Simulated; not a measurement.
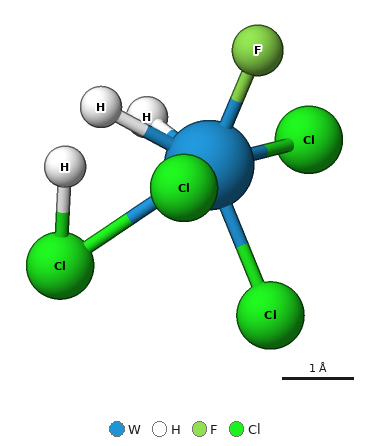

**Figure 1.** The starting structure (ball-and-stick view, seen at a tilt). Sticks mark near contacts. Bond lengths as drawn: Cl–H 1.53 Å, Cl–W 2.30 to 2.59 Å, F–W 1.85 Å and H–W 1.67 to 1.78 Å.

**Molecular dynamics, with input and output: WH$_{3}$Cl$_{4}$F (part 1 of 3)**

The run: molecular dynamics of WH$_{3}$Cl$_{4}$F. Method and program: RKS PBE0/def2-SVP.

It belongs to a series of runs on one base structure; here: dynamics from the highest image of the converged band.

The program's output:
```
Engine: dft, aarch64-unknown-linux-gnu
Functional definition: PBE0
  parameter a = 0.25
  parameter kappa = 0.804
  parameter beta = 0.06672455060314922
  exchange = (1 - a)*pbe_x(kappa = kappa, mu = beta*pi^2/3) + a*exact_x
  correlation = pbe_c(beta = beta)
1345 factors; integrals over basis functions are off by at most 3.6e-4 eV
mean field evaluation 1: about -54643.1880 eV, gradient 4.6e1 eV
mean field evaluation 2: about -54594.7358 eV, gradient 1.7e2 eV
mean field evaluation 4: about -54647.6996 eV, gradient 4.2e0 eV
mean field evaluation 8: about -54647.8445 eV, gradient 5.1e-1 eV
mean field evaluation 16: about -54647.8453 eV, gradient 2.1e-4 eV
mean field -54647.84525914 eV, -2008.2712716336 hartree, gradient 2.7e-5 eV, S^2 0.000000; 0 other end points of the search recorded, 0 dependent functions left out
the calculation of the forces begins
reference -54647.84531063 eV, -2008.2712735257 hartree; 47, 47 occupied and 86, 86 virtual orbitals, 1345 factors
md step     0: t =     0.00 fs  T =   300.0 K  F+E_penalty+E_count = -54647.84525914 eV  E_kin = 0.271446 eV  conserved = -54647.57381315 eV  (33 SCF iters)
these checks for a lower state are left out or cut short: starts, cluster_reference, orbital_swaps, neighbouring_geometries, increment
1345 factors; integrals over basis functions are off by at most 3.6e-4 eV
mean field -54647.84339470 eV, -2008.2712031167 hartree, gradient 1.6e-5 eV, S^2 0.000000; 0 other end points of the search recorded, 0 dependent functions left out
the calculation of the forces begins
reference -54647.84344623 eV, -2008.2712050104 hartree; 47, 47 occupied and 86, 86 virtual orbitals, 1345 factors
md step     1: t =     0.50 fs  T =   297.9 K  F+E_penalty+E_count = -54647.84339470 eV  E_kin = 0.269579 eV  conserved = -54647.57381597 eV  (37 SCF iters)
[... from here on the SCF iterations and repeated set-up lines of each step are left out, up to the last step ...]
md step     2: t =     1.00 fs  T =   291.6 K  F+E_penalty+E_count = -54647.83760161 eV  E_kin = 0.263809 eV  conserved = -54647.57379296 eV  (37 SCF iters)
md step     3: t =     1.50 fs  T =   281.3 K  F+E_penalty+E_count = -54647.82830511 eV  E_kin = 0.254559 eV  conserved = -54647.57374638 eV  (38 SCF iters)
md step     4: t =     2.00 fs  T =   268.1 K  F+E_penalty+E_count = -54647.81630545 eV  E_kin = 0.242624 eV  conserved = -54647.57368129 eV  (37 SCF iters)
md step     5: t =     2.50 fs  T =   253.2 K  F+E_penalty+E_count = -54647.80268404 eV  E_kin = 0.229076 eV  conserved = -54647.57360758 eV  (37 SCF iters)
md step     6: t =     3.00 fs  T =   237.7 K  F+E_penalty+E_count = -54647.78864873 eV  E_kin = 0.215112 eV  conserved = -54647.57353689 eV  (37 SCF iters)
md step     7: t =     3.50 fs  T =   223.1 K  F+E_penalty+E_count = -54647.77535062 eV  E_kin = 0.201871 eV  conserved = -54647.57348005 eV  (37 SCF iters)
md step     8: t =     4.00 fs  T =   210.3 K  F+E_penalty+E_count = -54647.76371250 eV  E_kin = 0.190267 eV  conserved = -54647.57344533 eV  (38 SCF iters)
md step     9: t =     4.50 fs  T =   199.9 K  F+E_penalty+E_count = -54647.75430530 eV  E_kin = 0.180870 eV  conserved = -54647.57343547 eV  (37 SCF iters)
md step    10: t =     5.00 fs  T =   192.1 K  F+E_penalty+E_count = -54647.74730248 eV  E_kin = 0.173854 eV  conserved = -54647.57344825 eV  (38 SCF iters)
md step    11: t =     5.50 fs  T =   186.8 K  F+E_penalty+E_count = -54647.74251296 eV  E_kin = 0.169035 eV  conserved = -54647.57347747 eV  (37 SCF iters)
md step    12: t =     6.00 fs  T =   183.4 K  F+E_penalty+E_count = -54647.73947586 eV  E_kin = 0.165960 eV  conserved = -54647.57351574 eV  (38 SCF iters)
md step    13: t =     6.50 fs  T =   181.3 K  F+E_penalty+E_count = -54647.73758327 eV  E_kin = 0.164028 eV  conserved = -54647.57355513 eV  (37 SCF iters)
md step    14: t =     7.00 fs  T =   179.7 K  F+E_penalty+E_count = -54647.73620536 eV  E_kin = 0.162616 eV  conserved = -54647.57358932 eV  (37 SCF iters)
md step    15: t =     7.50 fs  T =   178.1 K  F+E_penalty+E_count = -54647.73479453 eV  E_kin = 0.161181 eV  conserved = -54647.57361371 eV  (37 SCF iters)
md step    16: t =     8.00 fs  T =   176.1 K  F+E_penalty+E_count = -54647.73296206 eV  E_kin = 0.159337 eV  conserved = -54647.57362514 eV  (37 SCF iters)
md step    17: t =     8.50 fs  T =   173.4 K  F+E_penalty+E_count = -54647.73052744 eV  E_kin = 0.156905 eV  conserved = -54647.57362234 eV  (34 SCF iters)
md step    18: t =     9.00 fs  T =   170.1 K  F+E_penalty+E_count = -54647.72753902 eV  E_kin = 0.153933 eV  conserved = -54647.57360586 eV  (38 SCF iters)
md step    19: t =     9.50 fs  T =   166.5 K  F+E_penalty+E_count = -54647.72426255 eV  E_kin = 0.150684 eV  conserved = -54647.57357832 eV  (38 SCF iters)
md step    20: t =    10.00 fs  T =   163.1 K  F+E_penalty+E_count = -54647.72113067 eV  E_kin = 0.147585 eV  conserved = -54647.57354530 eV  (38 SCF iters)
md step    21: t =    10.50 fs  T =   160.4 K  F+E_penalty+E_count = -54647.71864875 eV  E_kin = 0.145134 eV  conserved = -54647.57351513 eV  (38 SCF iters)
md step    22: t =    11.00 fs  T =   158.9 K  F+E_penalty+E_count = -54647.71726694 eV  E_kin = 0.143770 eV  conserved = -54647.57349657 eV  (37 SCF iters)
md step    23: t =    11.50 fs  T =   158.9 K  F+E_penalty+E_count = -54647.71724799 eV  E_kin = 0.143752 eV  conserved = -54647.57349554 eV  (38 SCF iters)
md step    24: t =    12.00 fs  T =   160.3 K  F+E_penalty+E_count = -54647.71857298 eV  E_kin = 0.145060 eV  conserved = -54647.57351341 eV  (38 SCF iters)
md step    25: t =    12.50 fs  T =   162.9 K  F+E_penalty+E_count = -54647.72091921 eV  E_kin = 0.147372 eV  conserved = -54647.57354731 eV  (38 SCF iters)
md step    26: t =    13.00 fs  T =   165.9 K  F+E_penalty+E_count = -54647.72371744 eV  E_kin = 0.150128 eV  conserved = -54647.57358909 eV  (37 SCF iters)
md step    27: t =    13.50 fs  T =   168.7 K  F+E_penalty+E_count = -54647.72627627 eV  E_kin = 0.152647 eV  conserved = -54647.57362913 eV  (37 SCF iters)
md step    28: t =    14.00 fs  T =   170.5 K  F+E_penalty+E_count = -54647.72793013 eV  E_kin = 0.154271 eV  conserved = -54647.57365957 eV  (37 SCF iters)
md step    29: t =    14.50 fs  T =   170.7 K  F+E_penalty+E_count = -54647.72817112 eV  E_kin = 0.154497 eV  conserved = -54647.57367432 eV  (37 SCF iters)
md step    30: t =    15.00 fs  T =   169.2 K  F+E_penalty+E_count = -54647.72674535 eV  E_kin = 0.153074 eV  conserved = -54647.57367131 eV  (38 SCF iters)
md step    31: t =    15.50 fs  T =   165.8 K  F+E_penalty+E_count = -54647.72369750 eV  E_kin = 0.150049 eV  conserved = -54647.57364897 eV  (37 SCF iters)
md step    32: t =    16.00 fs  T =   161.1 K  F+E_penalty+E_count = -54647.71937768 eV  E_kin = 0.145768 eV  conserved = -54647.57361014 eV  (38 SCF iters)
md step    33: t =    16.50 fs  T =   155.7 K  F+E_penalty+E_count = -54647.71439869 eV  E_kin = 0.140838 eV  conserved = -54647.57356023 eV  (37 SCF iters)
md step    34: t =    17.00 fs  T =   150.4 K  F+E_penalty+E_count = -54647.70955036 eV  E_kin = 0.136043 eV  conserved = -54647.57350717 eV  (37 SCF iters)
md step    35: t =    17.50 fs  T =   146.1 K  F+E_penalty+E_count = -54647.70566990 eV  E_kin = 0.132208 eV  conserved = -54647.57346194 eV  (37 SCF iters)
md step    36: t =    18.00 fs  T =   143.7 K  F+E_penalty+E_count = -54647.70347505 eV  E_kin = 0.130040 eV  conserved = -54647.57343516 eV  (35 SCF iters)
md step    37: t =    18.50 fs  T =   143.6 K  F+E_penalty+E_count = -54647.70339811 eV  E_kin = 0.129963 eV  conserved = -54647.57343492 eV  (37 SCF iters)
md step    38: t =    19.00 fs  T =   145.9 K  F+E_penalty+E_count = -54647.70547238 eV  E_kin = 0.132011 eV  conserved = -54647.57346122 eV  (37 SCF iters)
md step    39: t =    19.50 fs  T =   150.1 K  F+E_penalty+E_count = -54647.70934219 eV  E_kin = 0.135839 eV  conserved = -54647.57350310 eV  (37 SCF iters)
md step    40: t =    20.00 fs  T =   155.7 K  F+E_penalty+E_count = -54647.71443411 eV  E_kin = 0.140894 eV  conserved = -54647.57354026 eV  (37 SCF iters)
md step    41: t =    20.50 fs  T =   162.1 K  F+E_penalty+E_count = -54647.72025338 eV  E_kin = 0.146699 eV  conserved = -54647.57355426 eV  (38 SCF iters)
md step    42: t =    21.00 fs  T =   169.2 K  F+E_penalty+E_count = -54647.72665293 eV  E_kin = 0.153113 eV  conserved = -54647.57354014 eV  (37 SCF iters)
md step    43: t =    21.50 fs  T =   177.2 K  F+E_penalty+E_count = -54647.73387852 eV  E_kin = 0.160362 eV  conserved = -54647.57351670 eV  (37 SCF iters)
md step    44: t =    22.00 fs  T =   186.5 K  F+E_penalty+E_count = -54647.74227144 eV  E_kin = 0.168754 eV  conserved = -54647.57351705 eV  (37 SCF iters)
md step    45: t =    22.50 fs  T =   197.0 K  F+E_penalty+E_count = -54647.75177628 eV  E_kin = 0.178212 eV  conserved = -54647.57356422 eV  (37 SCF iters)
md step    46: t =    23.00 fs  T =   207.7 K  F+E_penalty+E_count = -54647.76162119 eV  E_kin = 0.187973 eV  conserved = -54647.57364784 eV  (38 SCF iters)
md step    47: t =    23.50 fs  T =   217.5 K  F+E_penalty+E_count = -54647.77048577 eV  E_kin = 0.196757 eV  conserved = -54647.57372834 eV  (37 SCF iters)
md step    48: t =    24.00 fs  T =   224.7 K  F+E_penalty+E_count = -54647.77710345 eV  E_kin = 0.203341 eV  conserved = -54647.57376241 eV  (38 SCF iters)
md step    49: t =    24.50 fs  T =   229.0 K  F+E_penalty+E_count = -54647.78092104 eV  E_kin = 0.207191 eV  conserved = -54647.57372971 eV  (38 SCF iters)
md step    50: t =    25.00 fs  T =   230.7 K  F+E_penalty+E_count = -54647.78242367 eV  E_kin = 0.208784 eV  conserved = -54647.57363994 eV  (38 SCF iters)
md step    51: t =    25.50 fs  T =   231.5 K  F+E_penalty+E_count = -54647.78299722 eV  E_kin = 0.209474 eV  conserved = -54647.57352367 eV  (38 SCF iters)
md step    52: t =    26.00 fs  T =   233.2 K  F+E_penalty+E_count = -54647.78445425 eV  E_kin = 0.211036 eV  conserved = -54647.57341845 eV  (38 SCF iters)
md step    53: t =    26.50 fs  T =   237.7 K  F+E_penalty+E_count = -54647.78844431 eV  E_kin = 0.215088 eV  conserved = -54647.57335644 eV  (37 SCF iters)
md step    54: t =    27.00 fs  T =   246.0 K  F+E_penalty+E_count = -54647.79593923 eV  E_kin = 0.222581 eV  conserved = -54647.57335805 eV  (37 SCF iters)
md step    55: t =    27.50 fs  T =   258.0 K  F+E_penalty+E_count = -54647.80691226 eV  E_kin = 0.233485 eV  conserved = -54647.57342690 eV  (35 SCF iters)
md step    56: t =    28.00 fs  T =   272.7 K  F+E_penalty+E_count = -54647.82029393 eV  E_kin = 0.246748 eV  conserved = -54647.57354567 eV  (37 SCF iters)
md step    57: t =    28.50 fs  T =   288.0 K  F+E_penalty+E_count = -54647.83426697 eV  E_kin = 0.260593 eV  conserved = -54647.57367442 eV  (37 SCF iters)
md step    58: t =    29.00 fs  T =   301.9 K  F+E_penalty+E_count = -54647.84690775 eV  E_kin = 0.273149 eV  conserved = -54647.57375881 eV  (37 SCF iters)
md step    59: t =    29.50 fs  T =   313.1 K  F+E_penalty+E_count = -54647.85702376 eV  E_kin = 0.283270 eV  conserved = -54647.57375425 eV  (37 SCF iters)
md step    60: t =    30.00 fs  T =   321.8 K  F+E_penalty+E_count = -54647.86479728 eV  E_kin = 0.291135 eV  conserved = -54647.57366260 eV  (37 SCF iters)
md step    61: t =    30.50 fs  T =   329.5 K  F+E_penalty+E_count = -54647.87170966 eV  E_kin = 0.298162 eV  conserved = -54647.57354811 eV  (37 SCF iters)
md step    62: t =    31.00 fs  T =   338.2 K  F+E_penalty+E_count = -54647.87954038 eV  E_kin = 0.306038 eV  conserved = -54647.57350244 eV  (37 SCF iters)
md step    63: t =    31.50 fs  T =   348.6 K  F+E_penalty+E_count = -54647.88900070 eV  E_kin = 0.315432 eV  conserved = -54647.57356885 eV  (37 SCF iters)
md step    64: t =    32.00 fs  T =   359.6 K  F+E_penalty+E_count = -54647.89910446 eV  E_kin = 0.325405 eV  conserved = -54647.57369943 eV  (37 SCF iters)
md step    65: t =    32.50 fs  T =   369.2 K  F+E_penalty+E_count = -54647.90788453 eV  E_kin = 0.334090 eV  conserved = -54647.57379457 eV  (37 SCF iters)
md step    66: t =    33.00 fs  T =   375.9 K  F+E_penalty+E_count = -54647.91388449 eV  E_kin = 0.340102 eV  conserved = -54647.57378262 eV  (37 SCF iters)
md step    67: t =    33.50 fs  T =   379.7 K  F+E_penalty+E_count = -54647.91726176 eV  E_kin = 0.343598 eV  conserved = -54647.57366347 eV  (37 SCF iters)
md step    68: t =    34.00 fs  T =   382.8 K  F+E_penalty+E_count = -54647.91982806 eV  E_kin = 0.346334 eV  conserved = -54647.57349394 eV  (39 SCF iters)
md step    69: t =    34.50 fs  T =   387.8 K  F+E_penalty+E_count = -54647.92419842 eV  E_kin = 0.350850 eV  conserved = -54647.57334873 eV  (39 SCF iters)
md step    70: t =    35.00 fs  T =   397.1 K  F+E_penalty+E_count = -54647.93263367 eV  E_kin = 0.359347 eV  conserved = -54647.57328667 eV  (39 SCF iters)
md step    71: t =    35.50 fs  T =   412.0 K  F+E_penalty+E_count = -54647.94610219 eV  E_kin = 0.372768 eV  conserved = -54647.57333437 eV  (39 SCF iters)
md step    72: t =    36.00 fs  T =   431.4 K  F+E_penalty+E_count = -54647.96385140 eV  E_kin = 0.390372 eV  conserved = -54647.57347967 eV  (39 SCF iters)
md step    73: t =    36.50 fs  T =   453.1 K  F+E_penalty+E_count = -54647.98360761 eV  E_kin = 0.409936 eV  conserved = -54647.57367183 eV  (38 SCF iters)
md step    74: t =    37.00 fs  T =   473.7 K  F+E_penalty+E_count = -54648.00239969 eV  E_kin = 0.428570 eV  conserved = -54647.57382939 eV  (35 SCF iters)
md step    75: t =    37.50 fs  T =   490.7 K  F+E_penalty+E_count = -54648.01783381 eV  E_kin = 0.443963 eV  conserved = -54647.57387089 eV  (38 SCF iters)
md step    76: t =    38.00 fs  T =   503.5 K  F+E_penalty+E_count = -54648.02932358 eV  E_kin = 0.455557 eV  conserved = -54647.57376625 eV  (38 SCF iters)
md step    77: t =    38.50 fs  T =   513.8 K  F+E_penalty+E_count = -54648.03848955 eV  E_kin = 0.464911 eV  conserved = -54647.57357883 eV  (37 SCF iters)
md step    78: t =    39.00 fs  T =   524.6 K  F+E_penalty+E_count = -54648.04814718 eV  E_kin = 0.474703 eV  conserved = -54647.57344417 eV  (38 SCF iters)
md step    79: t =    39.50 fs  T =   538.1 K  F+E_penalty+E_count = -54648.06030376 eV  E_kin = 0.486844 eV  conserved = -54647.57345959 eV  (38 SCF iters)
md step    80: t =    40.00 fs  T =   553.8 K  F+E_penalty+E_count = -54648.07472672 eV  E_kin = 0.501129 eV  conserved = -54647.57359749 eV  (38 SCF iters)
md step    81: t =    40.50 fs  T =   569.9 K  F+E_penalty+E_count = -54648.08935254 eV  E_kin = 0.515619 eV  conserved = -54647.57373390 eV  (38 SCF iters)
md step    82: t =    41.00 fs  T =   583.9 K  F+E_penalty+E_count = -54648.10212529 eV  E_kin = 0.528366 eV  conserved = -54647.57375899 eV  (37 SCF iters)
md step    83: t =    41.50 fs  T =   595.7 K  F+E_penalty+E_count = -54648.11264387 eV  E_kin = 0.538987 eV  conserved = -54647.57365688 eV  (38 SCF iters)
md step    84: t =    42.00 fs  T =   606.7 K  F+E_penalty+E_count = -54648.12246159 eV  E_kin = 0.548972 eV  conserved = -54647.57348996 eV  (38 SCF iters)
md step    85: t =    42.50 fs  T =   619.8 K  F+E_penalty+E_count = -54648.13416272 eV  E_kin = 0.560817 eV  conserved = -54647.57334585 eV  (39 SCF iters)
md step    86: t =    43.00 fs  T =   637.4 K  F+E_penalty+E_count = -54648.14999810 eV  E_kin = 0.576705 eV  conserved = -54647.57329343 eV  (38 SCF iters)
md step    87: t =    43.50 fs  T =   660.3 K  F+E_penalty+E_count = -54648.17078602 eV  E_kin = 0.597425 eV  conserved = -54647.57336141 eV  (38 SCF iters)
md step    88: t =    44.00 fs  T =   687.3 K  F+E_penalty+E_count = -54648.19545231 eV  E_kin = 0.621921 eV  conserved = -54647.57353125 eV  (38 SCF iters)
md step    89: t =    44.50 fs  T =   715.7 K  F+E_penalty+E_count = -54648.22134272 eV  E_kin = 0.647606 eV  conserved = -54647.57373662 eV  (38 SCF iters)
md step    90: t =    45.00 fs  T =   742.0 K  F+E_penalty+E_count = -54648.24528511 eV  E_kin = 0.671404 eV  conserved = -54647.57388083 eV  (37 SCF iters)
md step    91: t =    45.50 fs  T =   763.9 K  F+E_penalty+E_count = -54648.26510496 eV  E_kin = 0.691225 eV  conserved = -54647.57388021 eV  (38 SCF iters)
md step    92: t =    46.00 fs  T =   781.5 K  F+E_penalty+E_count = -54648.28087199 eV  E_kin = 0.707141 eV  conserved = -54647.57373090 eV  (37 SCF iters)
md step    93: t =    46.50 fs  T =   797.2 K  F+E_penalty+E_count = -54648.29488549 eV  E_kin = 0.721342 eV  conserved = -54647.57354348 eV  (35 SCF iters)
md step    94: t =    47.00 fs  T =   814.0 K  F+E_penalty+E_count = -54648.30998406 eV  E_kin = 0.736513 eV  conserved = -54647.57347105 eV  (38 SCF iters)
md step    95: t =    47.50 fs  T =   833.0 K  F+E_penalty+E_count = -54648.32728234 eV  E_kin = 0.753712 eV  conserved = -54647.57356998 eV  (37 SCF iters)
md step    96: t =    48.00 fs  T =   852.8 K  F+E_penalty+E_count = -54648.34534851 eV  E_kin = 0.771606 eV  conserved = -54647.57374280 eV  (37 SCF iters)
```

Cost: the PBE0/def2-SVP dynamics run behind this (9 atoms in its input) needed 9.2 min of wall time on 4 threads of Arm Neoverse V2, with a peak memory of 0.4 GiB. Launch command: `dft run input.yaml --threads 4 --pin off --max-ram 5120MiB --backend cpu --events-out ev --progress --plain --runs-dir out`. The host was shared, and the program was a development build.
